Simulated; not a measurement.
**Run report: Ge$_{2}$H$_{4}$Cl$_{2}$O, molecular dynamics (part 1 of 2)**

The run: molecular dynamics of Ge$_{2}$H$_{4}$Cl$_{2}$O. Method and program: RKS PBE-D4/def2-SVP.

It belongs to a series of runs on one base structure; here: dynamics from the last frame of an earlier run. Figures and captions count atoms from 1; the log counts them from 0 in places.

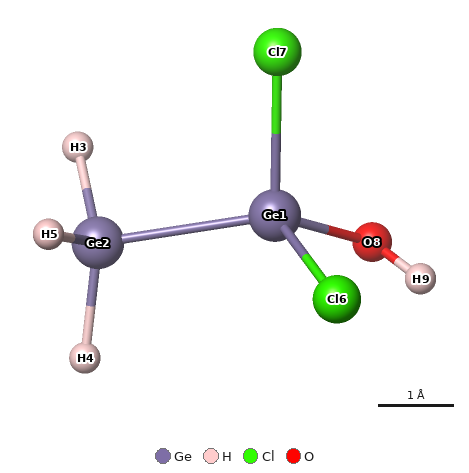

**Figure 1.** The input geometry (ball-and-stick view, seen on its broad side; atoms are numbered from 1 in the order of the input). Sticks mark near contacts.

**Input file**
```yaml
crystal:
  periodic: [false, false, false]
  atoms:
    - { symbol: Ge, position_ang: [-0.103204, -0.167095, 0.213989] }
    - { symbol: Ge, position_ang: [0.024727, 0.150714, 2.639713] }
    - { symbol: H, position_ang: [-1.517062, 0.420462, 2.95963] }
    - { symbol: H, position_ang: [1.039345, -0.918884, 3.184173] }
    - { symbol: H, position_ang: [0.883154, 1.411642, 2.754331] }
    - { symbol: Cl, position_ang: [1.769391, -0.031136, -0.912665] }
    - { symbol: Cl, position_ang: [-1.38833, 1.575145, -0.435191] }
    - { symbol: O, position_ang: [-0.709302, -1.696288, -0.507538] }
    - { symbol: H, position_ang: [-0.031697, -1.870326, -1.197577] }
basis:
  gaussian: { orbitals: def2-SVP }
hamiltonian:
  xc: pbe
  dispersion: d4
md:
  timestep: 1.0
  n_steps: 150
  ensemble: nvt_langevin
  temperature: 2000.0
  initial_velocities: maxwell_boltzmann
  seed: 928008
  friction: 0.01
```

Run on 4 threads of Arm Neoverse V2, 24 GiB of memory available, shared host.

Launch command:
```bash
dft run input.yaml --threads 4 --pin off --max-ram 5120MiB --backend cpu --events-out ev --progress --plain --runs-dir out
```

**The program's output**
```
Engine: dft, aarch64-unknown-linux-gnu
Functional definition: PBE
  parameter kappa = 0.804
  parameter beta = 0.06672455060314922
  exchange = pbe_x(kappa = kappa, mu = beta*pi^2/3)
  correlation = pbe_c(beta = beta)
1467 factors; their error is unknown
mean field evaluation 1: about -140137.1019 eV, gradient 6.2e1 eV
mean field evaluation 2: about -140053.1074 eV, gradient 1.9e2 eV
mean field evaluation 4: about -140142.8265 eV, gradient 1.9e1 eV
mean field evaluation 8: about -140143.6129 eV, gradient 1.3e-1 eV
mean field evaluation 16: about -140143.5165 eV, gradient 8.8e-4 eV
mean field -140143.51649631 eV, -5150.1792385522 hartree, gradient 4.6e-5 eV, S^2 0.000000; 0 other end points of the search recorded, 0 dependent functions left out
the calculation of the forces begins
reference -140143.51653328 eV, -5150.1792399108 hartree; 55, 55 occupied and 79, 79 virtual orbitals, 1467 factors
md step     0: t =     0.00 fs  T =  1777.8 K  F+E_penalty+E_count = -140143.79531744 eV  E_kin = 2.068160 eV  (28 SCF iters)
these checks for a lower state are left out or cut short: starts, cluster_reference, orbital_swaps, neighbouring_geometries, increment
1467 factors; their error is unknown
mean field -140143.36037015 eV, -5150.1735010215 hartree, gradient 1.5e-5 eV, S^2 0.000000; 0 other end points of the search recorded, 0 dependent functions left out
the calculation of the forces begins
reference -140143.36040768 eV, -5150.1735024006 hartree; 55, 55 occupied and 79, 79 virtual orbitals, 1467 factors
md step     1: t =     1.00 fs  T =  1578.7 K  F+E_penalty+E_count = -140143.63959312 eV  E_kin = 1.836530 eV  (28 SCF iters, 5 dispersion substeps)
[... from here on the SCF iterations and repeated set-up lines of each step are left out, up to the last step ...]
md step     2: t =     2.00 fs  T =  1370.0 K  F+E_penalty+E_count = -140143.41049696 eV  E_kin = 1.593757 eV  (28 SCF iters, 5 dispersion substeps)
md step     3: t =     3.00 fs  T =  1190.9 K  F+E_penalty+E_count = -140143.33057897 eV  E_kin = 1.385397 eV  (26 SCF iters, 5 dispersion substeps)
md step     4: t =     4.00 fs  T =  1553.9 K  F+E_penalty+E_count = -140143.41593648 eV  E_kin = 1.807716 eV  (26 SCF iters, 5 dispersion substeps)
md step     5: t =     5.00 fs  T =  1730.2 K  F+E_penalty+E_count = -140143.56991390 eV  E_kin = 2.012867 eV  (29 SCF iters, 5 dispersion substeps)
md step     6: t =     6.00 fs  T =  1667.8 K  F+E_penalty+E_count = -140143.55395137 eV  E_kin = 1.940162 eV  (29 SCF iters, 5 dispersion substeps)
md step     7: t =     7.00 fs  T =  1376.4 K  F+E_penalty+E_count = -140143.23034753 eV  E_kin = 1.601203 eV  (29 SCF iters, 5 dispersion substeps)
md step     8: t =     8.00 fs  T =  1287.7 K  F+E_penalty+E_count = -140143.04807724 eV  E_kin = 1.498032 eV  (25 SCF iters, 5 dispersion substeps)
md step     9: t =     9.00 fs  T =  1496.2 K  F+E_penalty+E_count = -140143.23968507 eV  E_kin = 1.740565 eV  (26 SCF iters, 5 dispersion substeps)
md step    10: t =    10.00 fs  T =  1427.8 K  F+E_penalty+E_count = -140143.16535758 eV  E_kin = 1.661029 eV  (30 SCF iters, 5 dispersion substeps)
md step    11: t =    11.00 fs  T =  1271.7 K  F+E_penalty+E_count = -140142.94812453 eV  E_kin = 1.479446 eV  (27 SCF iters, 5 dispersion substeps)
md step    12: t =    12.00 fs  T =  1195.4 K  F+E_penalty+E_count = -140142.81940969 eV  E_kin = 1.390703 eV  (27 SCF iters, 5 dispersion substeps)
md step    13: t =    13.00 fs  T =  1328.8 K  F+E_penalty+E_count = -140142.81172293 eV  E_kin = 1.545862 eV  (27 SCF iters, 5 dispersion substeps)
md step    14: t =    14.00 fs  T =  1611.1 K  F+E_penalty+E_count = -140142.88838410 eV  E_kin = 1.874254 eV  (27 SCF iters, 5 dispersion substeps)
md step    15: t =    15.00 fs  T =  1585.2 K  F+E_penalty+E_count = -140142.89875495 eV  E_kin = 1.844083 eV  (27 SCF iters, 5 dispersion substeps)
md step    16: t =    16.00 fs  T =  1339.6 K  F+E_penalty+E_count = -140142.67567269 eV  E_kin = 1.558410 eV  (27 SCF iters, 5 dispersion substeps)
md step    17: t =    17.00 fs  T =  1191.1 K  F+E_penalty+E_count = -140142.49367308 eV  E_kin = 1.385637 eV  (29 SCF iters, 5 dispersion substeps)
md step    18: t =    18.00 fs  T =  1354.1 K  F+E_penalty+E_count = -140142.64938551 eV  E_kin = 1.575233 eV  (28 SCF iters, 5 dispersion substeps)
md step    19: t =    19.00 fs  T =  1421.5 K  F+E_penalty+E_count = -140142.73018665 eV  E_kin = 1.653718 eV  (27 SCF iters, 5 dispersion substeps)
md step    20: t =    20.00 fs  T =  1569.4 K  F+E_penalty+E_count = -140142.65549871 eV  E_kin = 1.825739 eV  (30 SCF iters, 5 dispersion substeps)
md step    21: t =    21.00 fs  T =  1538.9 K  F+E_penalty+E_count = -140142.58915939 eV  E_kin = 1.790215 eV  (26 SCF iters, 5 dispersion substeps)
md step    22: t =    22.00 fs  T =  1526.2 K  F+E_penalty+E_count = -140142.61607668 eV  E_kin = 1.775432 eV  (26 SCF iters, 5 dispersion substeps)
md step    23: t =    23.00 fs  T =  1691.1 K  F+E_penalty+E_count = -140142.79481092 eV  E_kin = 1.967362 eV  (26 SCF iters, 5 dispersion substeps)
md step    24: t =    24.00 fs  T =  1963.7 K  F+E_penalty+E_count = -140143.01881837 eV  E_kin = 2.284486 eV  (26 SCF iters, 5 dispersion substeps)
md step    25: t =    25.00 fs  T =  2027.8 K  F+E_penalty+E_count = -140143.02218147 eV  E_kin = 2.359068 eV  (28 SCF iters, 5 dispersion substeps)
md step    26: t =    26.00 fs  T =  1918.6 K  F+E_penalty+E_count = -140142.79974440 eV  E_kin = 2.232026 eV  (28 SCF iters, 5 dispersion substeps)
md step    27: t =    27.00 fs  T =  2094.9 K  F+E_penalty+E_count = -140142.83468380 eV  E_kin = 2.437081 eV  (27 SCF iters, 5 dispersion substeps)
md step    28: t =    28.00 fs  T =  2540.2 K  F+E_penalty+E_count = -140143.18137506 eV  E_kin = 2.955149 eV  (28 SCF iters, 5 dispersion substeps)
md step    29: t =    29.00 fs  T =  2686.4 K  F+E_penalty+E_count = -140143.29066646 eV  E_kin = 3.125195 eV  (28 SCF iters, 5 dispersion substeps)
md step    30: t =    30.00 fs  T =  2507.8 K  F+E_penalty+E_count = -140143.19534779 eV  E_kin = 2.917375 eV  (30 SCF iters, 5 dispersion substeps)
md step    31: t =    31.00 fs  T =  2520.7 K  F+E_penalty+E_count = -140143.03927302 eV  E_kin = 2.932452 eV  (27 SCF iters, 5 dispersion substeps)
md step    32: t =    32.00 fs  T =  2434.5 K  F+E_penalty+E_count = -140142.91629235 eV  E_kin = 2.832117 eV  (27 SCF iters, 5 dispersion substeps)
md step    33: t =    33.00 fs  T =  2417.1 K  F+E_penalty+E_count = -140142.90465259 eV  E_kin = 2.811925 eV  (27 SCF iters, 5 dispersion substeps)
md step    34: t =    34.00 fs  T =  2426.4 K  F+E_penalty+E_count = -140142.89480781 eV  E_kin = 2.822767 eV  (29 SCF iters, 5 dispersion substeps)
md step    35: t =    35.00 fs  T =  2070.8 K  F+E_penalty+E_count = -140142.70384860 eV  E_kin = 2.409017 eV  (30 SCF iters, 5 dispersion substeps)
md step    36: t =    36.00 fs  T =  1863.5 K  F+E_penalty+E_count = -140142.43908752 eV  E_kin = 2.167828 eV  (26 SCF iters, 5 dispersion substeps)
md step    37: t =    37.00 fs  T =  2027.4 K  F+E_penalty+E_count = -140142.64347476 eV  E_kin = 2.358575 eV  (26 SCF iters, 5 dispersion substeps)
md step    38: t =    38.00 fs  T =  2099.7 K  F+E_penalty+E_count = -140142.84392891 eV  E_kin = 2.442690 eV  (28 SCF iters, 5 dispersion substeps)
md step    39: t =    39.00 fs  T =  2016.3 K  F+E_penalty+E_count = -140142.80135777 eV  E_kin = 2.345601 eV  (28 SCF iters, 5 dispersion substeps)
md step    40: t =    40.00 fs  T =  1674.6 K  F+E_penalty+E_count = -140142.73678487 eV  E_kin = 1.948143 eV  (26 SCF iters, 5 dispersion substeps)
md step    41: t =    41.00 fs  T =  1670.8 K  F+E_penalty+E_count = -140142.77849663 eV  E_kin = 1.943697 eV  (26 SCF iters, 5 dispersion substeps)
md step    42: t =    42.00 fs  T =  1750.3 K  F+E_penalty+E_count = -140142.88304096 eV  E_kin = 2.036251 eV  (26 SCF iters, 5 dispersion substeps)
md step    43: t =    43.00 fs  T =  1674.3 K  F+E_penalty+E_count = -140142.83730302 eV  E_kin = 1.947745 eV  (30 SCF iters, 5 dispersion substeps)
md step    44: t =    44.00 fs  T =  1346.1 K  F+E_penalty+E_count = -140142.39195748 eV  E_kin = 1.565939 eV  (26 SCF iters, 5 dispersion substeps)
md step    45: t =    45.00 fs  T =  1202.1 K  F+E_penalty+E_count = -140141.94900357 eV  E_kin = 1.398427 eV  (26 SCF iters, 5 dispersion substeps)
md step    46: t =    46.00 fs  T =  1425.2 K  F+E_penalty+E_count = -140142.25117212 eV  E_kin = 1.657975 eV  (26 SCF iters, 5 dispersion substeps)
md step    47: t =    47.00 fs  T =  1667.8 K  F+E_penalty+E_count = -140142.58916002 eV  E_kin = 1.940165 eV  (26 SCF iters, 5 dispersion substeps)
md step    48: t =    48.00 fs  T =  1688.5 K  F+E_penalty+E_count = -140142.61763539 eV  E_kin = 1.964296 eV  (26 SCF iters, 5 dispersion substeps)
md step    49: t =    49.00 fs  T =  1801.3 K  F+E_penalty+E_count = -140142.48981668 eV  E_kin = 2.095575 eV  (27 SCF iters, 5 dispersion substeps)
md step    50: t =    50.00 fs  T =  1722.2 K  F+E_penalty+E_count = -140142.35323869 eV  E_kin = 2.003481 eV  (26 SCF iters, 5 dispersion substeps)
md step    51: t =    51.00 fs  T =  1745.2 K  F+E_penalty+E_count = -140142.30337460 eV  E_kin = 2.030238 eV  (26 SCF iters, 5 dispersion substeps)
md step    52: t =    52.00 fs  T =  1430.3 K  F+E_penalty+E_count = -140142.21984617 eV  E_kin = 1.663976 eV  (30 SCF iters, 5 dispersion substeps)
md step    53: t =    53.00 fs  T =  1260.9 K  F+E_penalty+E_count = -140142.05971639 eV  E_kin = 1.466800 eV  (26 SCF iters, 5 dispersion substeps)
md step    54: t =    54.00 fs  T =  1380.7 K  F+E_penalty+E_count = -140142.07730638 eV  E_kin = 1.606199 eV  (26 SCF iters, 5 dispersion substeps)
md step    55: t =    55.00 fs  T =  1737.6 K  F+E_penalty+E_count = -140142.32677317 eV  E_kin = 2.021458 eV  (26 SCF iters, 5 dispersion substeps)
md step    56: t =    56.00 fs  T =  1907.9 K  F+E_penalty+E_count = -140142.54448737 eV  E_kin = 2.219536 eV  (26 SCF iters, 5 dispersion substeps)
md step    57: t =    57.00 fs  T =  2086.1 K  F+E_penalty+E_count = -140142.70673614 eV  E_kin = 2.426830 eV  (26 SCF iters, 5 dispersion substeps)
md step    58: t =    58.00 fs  T =  2404.5 K  F+E_penalty+E_count = -140142.90762611 eV  E_kin = 2.797237 eV  (26 SCF iters, 5 dispersion substeps)
md step    59: t =    59.00 fs  T =  2671.4 K  F+E_penalty+E_count = -140143.18027304 eV  E_kin = 3.107784 eV  (26 SCF iters, 5 dispersion substeps)
md step    60: t =    60.00 fs  T =  2786.3 K  F+E_penalty+E_count = -140143.37024513 eV  E_kin = 3.241394 eV  (26 SCF iters, 5 dispersion substeps)
md step    61: t =    61.00 fs  T =  2665.1 K  F+E_penalty+E_count = -140143.29316454 eV  E_kin = 3.100447 eV  (26 SCF iters, 5 dispersion substeps)
md step    62: t =    62.00 fs  T =  2298.0 K  F+E_penalty+E_count = -140143.00931604 eV  E_kin = 2.673300 eV  (26 SCF iters, 5 dispersion substeps)
md step    63: t =    63.00 fs  T =  2034.2 K  F+E_penalty+E_count = -140142.87200322 eV  E_kin = 2.366472 eV  (26 SCF iters, 5 dispersion substeps)
md step    64: t =    64.00 fs  T =  2373.7 K  F+E_penalty+E_count = -140143.07285121 eV  E_kin = 2.761425 eV  (26 SCF iters, 5 dispersion substeps)
md step    65: t =    65.00 fs  T =  2555.1 K  F+E_penalty+E_count = -140143.28060320 eV  E_kin = 2.972444 eV  (26 SCF iters, 5 dispersion substeps)
md step    66: t =    66.00 fs  T =  2591.3 K  F+E_penalty+E_count = -140143.28518618 eV  E_kin = 3.014591 eV  (29 SCF iters, 5 dispersion substeps)
md step    67: t =    67.00 fs  T =  2435.0 K  F+E_penalty+E_count = -140143.15908928 eV  E_kin = 2.832767 eV  (26 SCF iters, 5 dispersion substeps)
md step    68: t =    68.00 fs  T =  2313.4 K  F+E_penalty+E_count = -140143.02079174 eV  E_kin = 2.691291 eV  (26 SCF iters, 5 dispersion substeps)
md step    69: t =    69.00 fs  T =  2345.6 K  F+E_penalty+E_count = -140142.92577407 eV  E_kin = 2.728757 eV  (26 SCF iters, 5 dispersion substeps)
md step    70: t =    70.00 fs  T =  2240.2 K  F+E_penalty+E_count = -140142.83034985 eV  E_kin = 2.606167 eV  (29 SCF iters, 5 dispersion substeps)
md step    71: t =    71.00 fs  T =  2306.0 K  F+E_penalty+E_count = -140142.73950909 eV  E_kin = 2.682716 eV  (29 SCF iters, 5 dispersion substeps)
md step    72: t =    72.00 fs  T =  2457.6 K  F+E_penalty+E_count = -140142.76040247 eV  E_kin = 2.859019 eV  (28 SCF iters, 5 dispersion substeps)
md step    73: t =    73.00 fs  T =  2404.3 K  F+E_penalty+E_count = -140142.87703022 eV  E_kin = 2.796975 eV  (28 SCF iters, 5 dispersion substeps)
md step    74: t =    74.00 fs  T =  2543.4 K  F+E_penalty+E_count = -140142.99489122 eV  E_kin = 2.958798 eV  (28 SCF iters, 5 dispersion substeps)
md step    75: t =    75.00 fs  T =  2653.7 K  F+E_penalty+E_count = -140143.03271357 eV  E_kin = 3.087173 eV  (28 SCF iters, 5 dispersion substeps)
md step    76: t =    76.00 fs  T =  2687.4 K  F+E_penalty+E_count = -140142.96749748 eV  E_kin = 3.126373 eV  (28 SCF iters, 5 dispersion substeps)
md step    77: t =    77.00 fs  T =  2613.6 K  F+E_penalty+E_count = -140142.84592208 eV  E_kin = 3.040498 eV  (29 SCF iters, 5 dispersion substeps)
md step    78: t =    78.00 fs  T =  2351.1 K  F+E_penalty+E_count = -140142.66650920 eV  E_kin = 2.735144 eV  (29 SCF iters, 5 dispersion substeps)
md step    79: t =    79.00 fs  T =  2172.9 K  F+E_penalty+E_count = -140142.41499834 eV  E_kin = 2.527803 eV  (26 SCF iters, 5 dispersion substeps)
md step    80: t =    80.00 fs  T =  1813.8 K  F+E_penalty+E_count = -140142.16656929 eV  E_kin = 2.110113 eV  (26 SCF iters, 5 dispersion substeps)
md step    81: t =    81.00 fs  T =  1704.9 K  F+E_penalty+E_count = -140142.16343369 eV  E_kin = 1.983395 eV  (26 SCF iters, 5 dispersion substeps)
md step    82: t =    82.00 fs  T =  1985.7 K  F+E_penalty+E_count = -140142.38995752 eV  E_kin = 2.310021 eV  (26 SCF iters, 5 dispersion substeps)
md step    83: t =    83.00 fs  T =  2022.9 K  F+E_penalty+E_count = -140142.47359178 eV  E_kin = 2.353364 eV  (26 SCF iters, 5 dispersion substeps)
md step    84: t =    84.00 fs  T =  2010.2 K  F+E_penalty+E_count = -140142.34624085 eV  E_kin = 2.338496 eV  (26 SCF iters, 5 dispersion substeps)
md step    85: t =    85.00 fs  T =  2003.7 K  F+E_penalty+E_count = -140142.13487400 eV  E_kin = 2.331037 eV  (26 SCF iters, 5 dispersion substeps)
md step    86: t =    86.00 fs  T =  1942.8 K  F+E_penalty+E_count = -140141.95204418 eV  E_kin = 2.260132 eV  (26 SCF iters, 5 dispersion substeps)
md step    87: t =    87.00 fs  T =  1871.0 K  F+E_penalty+E_count = -140141.83177722 eV  E_kin = 2.176568 eV  (27 SCF iters, 5 dispersion substeps)
md step    88: t =    88.00 fs  T =  1829.8 K  F+E_penalty+E_count = -140141.74236970 eV  E_kin = 2.128726 eV  (29 SCF iters, 5 dispersion substeps)
md step    89: t =    89.00 fs  T =  1865.3 K  F+E_penalty+E_count = -140141.72435500 eV  E_kin = 2.169948 eV  (26 SCF iters, 5 dispersion substeps)
md step    90: t =    90.00 fs  T =  1953.0 K  F+E_penalty+E_count = -140141.82228822 eV  E_kin = 2.271961 eV  (26 SCF iters, 5 dispersion substeps)
md step    91: t =    91.00 fs  T =  2002.1 K  F+E_penalty+E_count = -140141.94972322 eV  E_kin = 2.329101 eV  (26 SCF iters, 5 dispersion substeps)
md step    92: t =    92.00 fs  T =  2151.7 K  F+E_penalty+E_count = -140142.05504760 eV  E_kin = 2.503130 eV  (26 SCF iters, 5 dispersion substeps)
md step    93: t =    93.00 fs  T =  2259.9 K  F+E_penalty+E_count = -140142.16556824 eV  E_kin = 2.628989 eV  (26 SCF iters, 5 dispersion substeps)
md step    94: t =    94.00 fs  T =  2235.2 K  F+E_penalty+E_count = -140142.25951291 eV  E_kin = 2.600341 eV  (26 SCF iters, 5 dispersion substeps)
md step    95: t =    95.00 fs  T =  2024.8 K  F+E_penalty+E_count = -140142.24211594 eV  E_kin = 2.355554 eV  (26 SCF iters, 5 dispersion substeps)
md step    96: t =    96.00 fs  T =  1816.5 K  F+E_penalty+E_count = -140142.10079081 eV  E_kin = 2.113244 eV  (26 SCF iters, 5 dispersion substeps)
md step    97: t =    97.00 fs  T =  1832.3 K  F+E_penalty+E_count = -140142.02886749 eV  E_kin = 2.131552 eV  (26 SCF iters, 5 dispersion substeps)
md step    98: t =    98.00 fs  T =  2001.8 K  F+E_penalty+E_count = -140142.26876750 eV  E_kin = 2.328802 eV  (26 SCF iters, 5 dispersion substeps)
md step    99: t =    99.00 fs  T =  2128.2 K  F+E_penalty+E_count = -140142.61712233 eV  E_kin = 2.475813 eV  (26 SCF iters, 5 dispersion substeps)
md step   100: t =   100.00 fs  T =  2305.3 K  F+E_penalty+E_count = -140142.80988898 eV  E_kin = 2.681833 eV  (26 SCF iters, 5 dispersion substeps)
md step   101: t =   101.00 fs  T =  2477.7 K  F+E_penalty+E_count = -140142.84782796 eV  E_kin = 2.882385 eV  (30 SCF iters, 5 dispersion substeps)
md step   102: t =   102.00 fs  T =  2505.8 K  F+E_penalty+E_count = -140142.81893685 eV  E_kin = 2.915142 eV  (29 SCF iters, 5 dispersion substeps)
md step   103: t =   103.00 fs  T =  2488.1 K  F+E_penalty+E_count = -140142.77803266 eV  E_kin = 2.894548 eV  (27 SCF iters, 5 dispersion substeps)
md step   104: t =   104.00 fs  T =  2443.3 K  F+E_penalty+E_count = -140142.71455464 eV  E_kin = 2.842441 eV  (27 SCF iters, 5 dispersion substeps)
md step   105: t =   105.00 fs  T =  2440.3 K  F+E_penalty+E_count = -140142.59139514 eV  E_kin = 2.838882 eV  (30 SCF iters, 5 dispersion substeps)
md step   106: t =   106.00 fs  T =  2418.9 K  F+E_penalty+E_count = -140142.48227115 eV  E_kin = 2.814056 eV  (27 SCF iters, 5 dispersion substeps)
md step   107: t =   107.00 fs  T =  2615.4 K  F+E_penalty+E_count = -140142.48636858 eV  E_kin = 3.042637 eV  (26 SCF iters, 5 dispersion substeps)
md step   108: t =   108.00 fs  T =  2708.5 K  F+E_penalty+E_count = -140142.54797524 eV  E_kin = 3.150850 eV  (26 SCF iters, 5 dispersion substeps)
md step   109: t =   109.00 fs  T =  2685.9 K  F+E_penalty+E_count = -140142.56866764 eV  E_kin = 3.124670 eV  (26 SCF iters, 5 dispersion substeps)
md step   110: t =   110.00 fs  T =  2905.3 K  F+E_penalty+E_count = -140142.56633231 eV  E_kin = 3.379806 eV  (29 SCF iters, 5 dispersion substeps)
md step   111: t =   111.00 fs  T =  2810.0 K  F+E_penalty+E_count = -140142.60682807 eV  E_kin = 3.268989 eV  (26 SCF iters, 5 dispersion substeps)
md step   112: t =   112.00 fs  T =  2911.1 K  F+E_penalty+E_count = -140142.69451527 eV  E_kin = 3.386613 eV  (27 SCF iters, 5 dispersion substeps)
md step   113: t =   113.00 fs  T =  3063.3 K  F+E_penalty+E_count = -140142.71873311 eV  E_kin = 3.563717 eV  (29 SCF iters, 5 dispersion substeps)
md step   114: t =   114.00 fs  T =  3027.5 K  F+E_penalty+E_count = -140142.63220284 eV  E_kin = 3.522039 eV  (27 SCF iters, 5 dispersion substeps)
md step   115: t =   115.00 fs  T =  2821.2 K  F+E_penalty+E_count = -140142.53378238 eV  E_kin = 3.282067 eV  (29 SCF iters, 5 dispersion substeps)
```

The PBE-D4/def2-SVP dynamics run behind this (9 atoms in its input) took 3.7 min on 4 threads of Arm Neoverse V2. The machine was shared, and the program was a development build.
